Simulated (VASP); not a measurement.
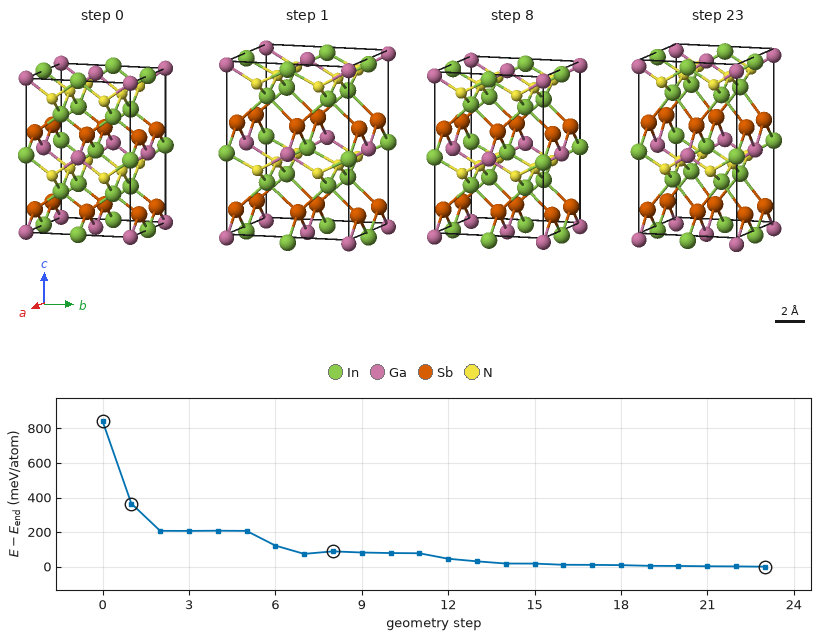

Frames of a relaxation of crystalline In3GaSb2N2 (a generated structure, set up in Fmm2), marked on the history of the run. Style: ball-and-stick. Shown: the conventional cell (4 times the calculation's cell), slightly off an axis. Lengths and directions refer to the drawn axes.

The run lets cell and atoms move.

Computed with Kohn-Sham DFT of a periodic cell, PBE, VASP PAW PBE potentials, recommended in VASP.

Input
```
SYSTEM = In3GaSb2N2
PREC     = Normal         ! precision mode
ENCUT    = 520            ! plane-wave cutoff, eV
EDIFF    = 1E-4           ! SCF threshold, eV
ISMEAR   = 0              ! smearing method
SIGMA    = 0.15           ! smearing width, eV
LREAL    = .FALSE.        ! projectors in reciprocal space
LASPH    = .TRUE.         ! aspherical terms in the spheres
NELM     = 60             ! most SCF steps
ALGO     = Fast           ! electronic algorithm
ISIF     = 3              ! what is computed and relaxed
LWAVE    = .FALSE.        ! write WAVECAR
LCHARG   = .FALSE.        ! write CHGCAR
GGA      = PE             ! functional
IBRION   = 2              ! ionic algorithm
NSW      = 24             ! ionic steps
EDIFFG   = -0.08          ! ionic threshold
```

Command:
```bash
cat potpaw_PBE.64/In_d/POTCAR potpaw_PBE.64/Ga_d/POTCAR potpaw_PBE.64/Sb/POTCAR potpaw_PBE.64/N/POTCAR > POTCAR
mpirun -np 1 vasp_std > vasp.out
```

Question: Describe the path.

Answer: The relaxation stopped without meeting its thresholds, so the last structure isn't shown to be converged. The largest moves relative to the cell, 0.55 Å, are those of In atoms. Largest moves by element: In 0.55 Å, Ga 0.48 Å, Sb 0.20 Å, N 0.13 Å. The volume changes by +11.8 %, with a 7.790 → 8.262 Å (+6.1 %), b 7.790 → 7.294 Å (−6.4 %), c 11.020 → 12.403 Å (+12.5 %). Among the contacts that change: In–Sb 2.385 → 2.901 Å, In–Sb 2.385 → 2.823 Å, Ga–N 2.385 → 1.992 Å, Ga–Sb 2.385 → 2.701 Å. Bond angles that change, for instance: In–Sb–In 109.5° → 77.9°, Sb–In–Sb 109.5° → 78.1°, N–In–N 109.5° → 127.6°. The space group stays Fmm2 (No. 42). The energy falls by 843 meV per atom in 23 geometry steps. The largest force component goes from 7.4 to 0.16 eV/Å. The pressure goes from 22.32 to −0.57 GPa. The volume changes by over a tenth within one run on a fixed set of plane waves, so the end point should be relaxed again from the new cell. From step 0 to 1: In atoms move most (0.40 Å), volume +48.2 %, energy −477 meV per atom. From step 1 to 8: Sb atoms move most (0.05 Å), volume −23.3 %, energy −277 meV per atom. From step 8 to 23: In atoms move most (0.17 Å), volume −1.7 %, energy −88.6 meV per atom.

Timing: the PBE cell relaxation behind this (8 atoms in its input) lasted 14 min of wall time on one MPI rank of Intel Xeon Platinum 8259CL (Skylake/Cascade Lake). The host was shared, so the time is rough.
